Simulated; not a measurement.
## Single-point calculation, with input and output: YbIn₅Rh

- system: YbIn₅Rh (P4/mmm, 7 atoms in the cell)
- method: DFT PBEsol, scalar-relativistic, plane waves, PAW, no spin polarisation

The structure was built on a prototype by a generator; it need not be a known phase. Figures and captions count atoms from 1; the log counts them from 0 in places.

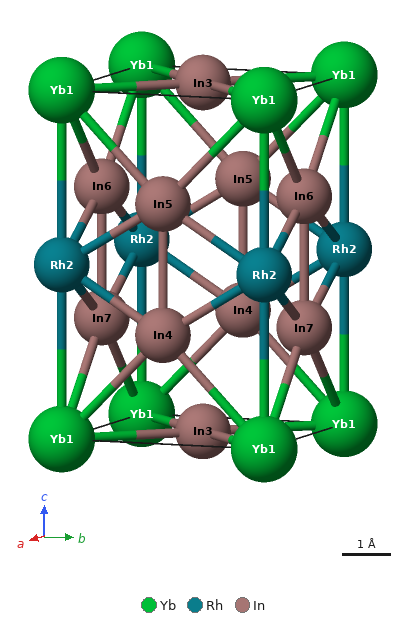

Fig. 1: The input geometry (ball-and-stick view of the cell of the calculation, seen slightly off an axis; atoms are numbered from 1 in the order of the input). An atom can appear more than once, as a periodic image.

### Input file
```yaml
crystal:
  lattice:
    - [4.61460407, 0.0, 0.0]
    - [0.0, 4.61460407, 0.0]
    - [0.0, 0.0, 7.45334791]
  atoms:
    - { symbol: Yb, position: [0.0, 0.0, 0.0] }
    - { symbol: Rh, position: [0.0, 0.0, 0.5] }
    - { symbol: In, position: [0.5, 0.5, 0.0] }
    - { symbol: In, position: [0.0, 0.5, 0.312] }
    - { symbol: In, position: [0.0, 0.5, 0.688] }
    - { symbol: In, position: [0.5, 0.0, 0.688] }
    - { symbol: In, position: [0.5, 0.0, 0.312] }
basis:
  ecutwfc: 420
kpoints:
  mp_grid: { grid: [4, 4, 4] }
hamiltonian:
  xc: pbesol
scf:
  occupations: { method: gaussian, width: 0.1 }
output:
  forces: true
  stress: true
  eigenvalues: true
```

Hardware: 8 threads of Arm Neoverse V2, 24 GiB of memory available, shared host.

Launched with:
```bash
dft run input.yaml --threads 8 --pin off --max-ram 14336MiB --backend cpu --events-out ev --progress --plain --runs-dir out
```

### Output
```
Engine: dft, aarch64-unknown-linux-gnu
Pseudopotentials: kind: paw
Pseudopotential: Yb, paw, valence charge 24, recommended cutoff 420 eV (normal), Yb.paw
Pseudopotential: Rh, paw, valence charge 17, recommended cutoff 420 eV (normal), Rh.paw
Pseudopotential: In, paw, valence charge 13, recommended cutoff 420 eV (normal), In.paw
Functional definition: PBEsol
  exchange = pbesol_x
  correlation = pbesol_c
Crystal: 7 atoms, lattice volume = 158.716 Å³
Basis set: ecut = 420 eV, 3113 PW (Γ), exchange–correlation on 64×64×100 points (8 copies of the dense FFT grid, shifted against one another)
Bands: 64, of which v1, the nominal top of the filled ones, is band 53 counted from 1 (52 counted from 0)
Symmetry: 16 space group operations
Space group: P4/mmm (ITA 123), of the structure as read, at distance tolerance 5.4e-5 Å
k-points: 18 of 64
Non-local potential: Yb, projectors of the file, l = 0: 3, l = 1: 2, l = 2: 2, l = 3: 3
Non-local potential: Rh, projectors of the file, l = 0: 3, l = 1: 2, l = 2: 2, l = 3: 1
Non-local potential: In, projectors of the file, l = 0: 2, l = 1: 2, l = 2: 2, l = 3: 2
PAW form: soft (Blöchl's): semilocal exchange-correlation on the pseudo side does not see the compensation charge
PAW frozen core: Yb, regenerated for the run's functional, and the local potential with it (the file was generated under x = pbe(κ = 0.804, μ = 0.2195149727645171), c = pbe(β = 0.06672455060314922))
PAW frozen core: Rh, regenerated for the run's functional, and the local potential with it (the file was generated under x = pbe(κ = 0.804, μ = 0.2195149727645171), c = pbe(β = 0.06672455060314922))
PAW frozen core: In, regenerated for the run's functional, and the local potential with it (the file was generated under x = pbe(κ = 0.804, μ = 0.2195149727645171), c = pbe(β = 0.06672455060314922))
PAW one-centre angular grid: Yb, 590 points (default); XC on 64 Gauss nodes
PAW one-centre angular grid: Rh, 590 points (default); XC on 64 Gauss nodes
PAW one-centre angular grid: In, 590 points (default); XC on 64 Gauss nodes
Initial density: superposition of atomic densities (neutral atoms: chi_scale 0, normalization atom), corrected by the library's trained network
Initial wavefunctions: pseudopotential atomic-orbital guess
Functional: x = pbesol(κ = 0.804, μ = 0.12345679012345678), c = pbesol(β = 0.046)
SCF iter   1: F=—  HF=-47645.060599 eV  |F-HF|=—  |Δ(HF+E_count)|=         —  Δρ=9.24e-3  dr2=2.53e-1  ethr=1.77e-3  ⟨swp⟩=6.8  Hψ=4554  notcnv=0  defer=4
preconditioner: auto → Kerker (q_TF=auto, 2.551 Å⁻¹)  [metal: Δε(μ)=0.008 eV  Ē_g=13.115 eV  σ=0.100 eV  W_gap=0.05  n_scr=38 (ndim 8)  ℏωp=28.9 eV  f_vac=0.009  D(μ)=2.52/eV (n_scr^D=16)]
SCF iter   2: F=—  HF=-47645.037657 eV  |F-HF|=—  |Δ(HF+E_count)|=   2.29e-2  Δρ=3.87e-3  dr2=5.95e-2  ethr=2.38e-4  ⟨swp⟩=1.9  Hψ=1582  notcnv=0  defer=9
SCF iter   3: F=—  HF=-47645.030920 eV  |F-HF|=—  |Δ(HF+E_count)|=   6.74e-3  Δρ=7.03e-4  dr2=3.59e-3  ethr=5.61e-5  ⟨swp⟩=2.1  Hψ=1550  notcnv=0  defer=9
SCF iter   4: F=—  HF=-47645.030375 eV  |F-HF|=—  |Δ(HF+E_count)|=   5.44e-4  Δρ=3.08e-4  dr2=2.94e-4  ethr=3.38e-6  ⟨swp⟩=2.0  Hψ=1571  notcnv=0  defer=9
SCF iter   5: F=—  HF=-47645.030338 eV  |F-HF|=—  |Δ(HF+E_count)|=   3.79e-5  Δρ=8.47e-5  dr2=2.13e-5  ethr=2.78e-7  ⟨swp⟩=2.2  Hψ=1824  notcnv=0  defer=9
SCF iter   6: F=—  HF=-47645.030331 eV  |F-HF|=—  |Δ(HF+E_count)|=   7.04e-6  Δρ=3.41e-5  dr2=3.98e-6  ethr=2.01e-8  ⟨swp⟩=2.1  Hψ=1935  notcnv=0  defer=9
SCF iter   7: F=—  HF=-47645.030331 eV  |F-HF|=—  |Δ(HF+E_count)|=   8.40e-8  Δρ=1.30e-5  dr2=7.91e-7  ethr=3.76e-9  ⟨swp⟩=2.0  Hψ=2036  notcnv=0  defer=9
SCF iter   8: F=—  HF=-47645.030331 eV  |F-HF|=—  |Δ(HF+E_count)|=   9.43e-8  Δρ=1.12e-5  dr2=5.28e-7  ethr=7.46e-10  ⟨swp⟩=2.0  Hψ=2028  notcnv=0  defer=9
SCF iter   9: F=—  HF=-47645.030331 eV  |F-HF|=—  |Δ(HF+E_count)|=   2.61e-8  Δρ=3.75e-6  dr2=7.08e-8  ethr=9.43e-11  ⟨swp⟩=9.8  Hψ=6211  notcnv=0
SCF iter  10: F=-47645.030330 eV  HF=-47645.030330 eV  |F-HF|=1.13e-8  |Δ(HF+E_count)|=   1.39e-8  Δρ=1.88e-6  dr2=1.64e-8  ethr=6.68e-11  ⟨swp⟩=4.8  Hψ=4204  notcnv=0
SCF 1 converged in 10 iterations: F = -47645.030330 eV  dr2 = 1.64e-8
  greatest PAW one-centre occupation: 1.000 electrons in one spin orbital (limit 2), on the Rh atom at site 1 (counted from 0), in its partial waves of l = 0
```

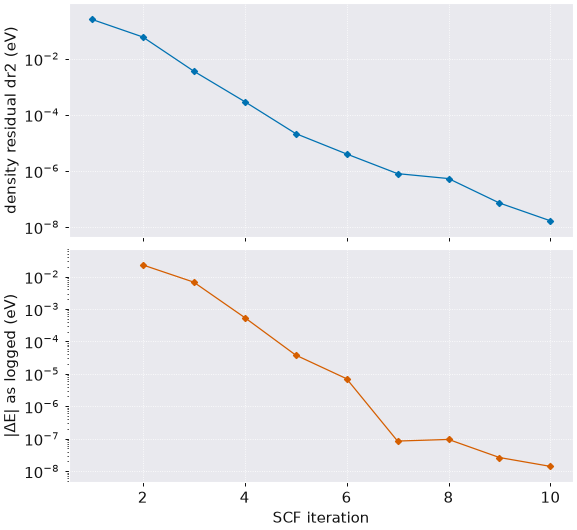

Fig. 2: Convergence of the self-consistent field: density residual dr2 and size of the energy change against the SCF iteration. The residual falls at every step.

```
SCF converged after 10 iterations
Free energy (F): -47645.030330 eV
Harris-Foulkes:  -47645.030330 eV  (|F-HF|=1.13e-8)
Internal energy: -47645.017231 eV  (E = F + TS)
E sigma→0 (E₀):  -47645.023781 eV
Entropy (-TS):   -0.013099 eV (-1.871 meV/atom)
Fermi energy:    12.838478 eV
--- Per-component energies (eV) ---
  E_band       = -141.529564
  E_kinetic    = 2155.426881
  E_local      = -13658.667262  (includes V_loc(G=0)·N_el)
  E_nonlocal   = 2744.162970
  E_hartree    = 5633.538319
  E_xc         = -1456.771905
  E_vxc        = -988.886828  (∫ρ·V_xc dr)
  E_paw        = -31174.157827  (= ΣΔE_a)
  E_vpaw       = -1660.643229  (= ΣTr[D̂ρ^β])
  E_aug_tail   = 0.000948  (compensation charges beyond the density's cutoff)
  E_ewald      = -11891.134261
  E_core_change = 2.584906  (= ΣΔE_core)
  E_smearing   = -0.013099  (= −TS)
  E_closure    = 0.000000  (closes the sum)
  Σ components = -47645.030330   (vs F -47645.030330, Δ=0.00e0)
--- Forces (eV/Å), atoms counted from 1 ---
  atom   1  Yb    -0.00000000    -0.00000000     0.00000000
  atom   2  Rh     0.00000000     0.00000000     0.00000000
  atom   3  In    -0.00000000    -0.00000000    -0.00000000
  atom   4  In    -0.00000000     0.00000000    -1.04808533
  atom   5  In     0.00000000     0.00000000     1.04808533
  atom   6  In     0.00000000     0.00000000     1.04808533
  atom   7  In    -0.00000000     0.00000000    -1.04808533
  max |Σ_I F_I| component: 2.22e-16 eV/Å
--- Stress (GPa, compression-positive) ---
       -0.814740       0.000000      -0.000000
        0.000000      -0.814740      -0.000000
       -0.000000      -0.000000       1.184790
  P = ⅓ Tr σ = -0.1482 GPa (-1.482 kbar)
--- Band table (eV; the first three rows and the last of 18) ---
  k-point 0: bands = ["-65.2826", "-38.6575", "-33.2831", "-33.2831", "-33.1980", "-11.0127", "-10.9999", "-10.9999", "-2.0891", "-1.9551", "-1.9378", "-1.8760", "-1.8732", "-1.8504", "-1.8504", "-1.7719", "-1.7333", "-1.7333", "-1.6898", "-1.6898", "-1.5497", "-1.5316", "-1.5047", "-1.5047", "-1.4923", "-1.4901", "-1.4536", "-1.4221", "-1.3301", "-1.3098", "-1.2994", "-1.2994", "-1.2575", "3.2292", "6.1857", "6.5396", "7.7130", "9.6177", "9.6177", "10.3057", "10.7107", "11.0590", "11.0590", "11.6388", "11.9239", "12.2825", "12.2825", "12.3356", "12.3393", "12.4005", "12.4005", "12.8060", "14.1095", "14.1095", "14.2132", "14.7235", "14.8225", "15.1749", "15.1749", "16.1137", "16.2251", "17.3072", "17.3103", "17.9210"]
  k-point 1: bands = ["-65.2826", "-38.6575", "-33.2831", "-33.2831", "-33.1980", "-11.0129", "-10.9999", "-10.9999", "-2.0770", "-1.9504", "-1.9203", "-1.8948", "-1.8948", "-1.8816", "-1.8630", "-1.7906", "-1.7127", "-1.7127", "-1.6450", "-1.6450", "-1.5641", "-1.5480", "-1.4941", "-1.4941", "-1.4932", "-1.4914", "-1.4663", "-1.4231", "-1.3316", "-1.3316", "-1.3301", "-1.3098", "-1.2303", "3.4012", "5.0807", "7.7252", "7.9385", "9.6237", "9.6237", "10.2434", "10.7107", "11.1434", "11.1434", "11.2052", "12.1346", "12.2328", "12.2663", "12.2663", "12.3393", "12.3828", "12.3828", "12.8774", "13.0966", "13.5799", "13.5799", "14.9077", "15.2176", "15.9612", "15.9612", "16.2233", "16.5373", "17.3071", "17.4038", "17.4038"]
  k-point 2: bands = ["-65.2826", "-38.6575", "-33.2831", "-33.2831", "-33.1979", "-11.0132", "-10.9999", "-10.9999", "-2.0639", "-1.9447", "-1.9226", "-1.9226", "-1.9005", "-1.8882", "-1.8412", "-1.8222", "-1.7138", "-1.7138", "-1.5909", "-1.5909", "-1.5862", "-1.5426", "-1.5185", "-1.4904", "-1.4866", "-1.4696", "-1.4696", "-1.4028", "-1.3816", "-1.3816", "-1.3301", "-1.3098", "-1.2104", "3.7205", "4.3918", "7.7377", "9.4206", "9.6251", "9.6298", "9.6298", "10.7107", "10.9713", "11.2466", "11.2466", "11.6338", "12.1820", "12.2280", "12.2280", "12.3394", "12.3635", "12.3635", "12.4898", "13.2662", "13.2662", "13.3112", "14.9205", "16.1206", "16.2216", "16.4498", "16.4498", "16.4531", "16.6032", "17.3281", "17.7960"]
  k-point 17: bands = ["-65.2825", "-38.6571", "-33.2838", "-33.2838", "-33.1971", "-11.0195", "-11.0195", "-11.0089", "-2.0063", "-2.0063", "-1.9145", "-1.9001", "-1.7382", "-1.7281", "-1.7281", "-1.6881", "-1.6881", "-1.6760", "-1.6596", "-1.6520", "-1.6493", "-1.6493", "-1.6320", "-1.6320", "-1.5781", "-1.4501", "-1.4455", "-1.4444", "-1.4058", "-1.4058", "-1.3186", "-1.2935", "-1.2935", "6.7893", "6.7893", "7.2311", "7.7131", "7.7131", "8.4382", "8.5637", "9.9118", "10.3592", "10.8282", "10.9334", "10.9334", "11.5667", "12.3208", "12.3208", "12.3303", "12.3387", "12.3387", "12.3448", "12.3448", "12.3828", "12.3837", "13.6461", "15.5119", "15.5119", "15.7655", "16.0973", "17.0632", "18.4350", "18.6186", "18.8953"]
```

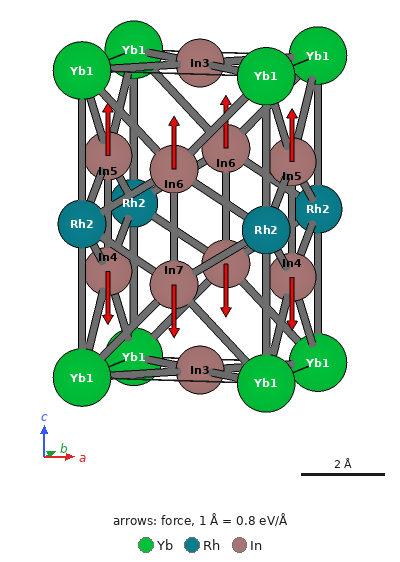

Fig. 3: Forces on the atoms as red arrows (ball-and-stick view of the cell of the calculation, seen slightly off an axis; atoms are numbered from 1 in the order of the input). The largest act on In4, In5, In6, In7 (1.05 eV/Å). The geometry is not a stationary point of this energy.

### Summary

| quantity | value |
| --- | --- |
| outcome | converged |
| space group (tolerance 0.01 Å) | P4/mmm (123) |
| electrons treated | 106 |
| free energy | −47645.0303 eV |
| Fermi energy | 12.838 eV |
| gap on the k-point mesh | none (metallic) |
| pressure | −0.15 GPa |
| largest force (length of the vector) | 1.048 eV/Å |
| wall time | 2.7 s (CPU time 16 s) |
| peak memory | 0.85 GiB |
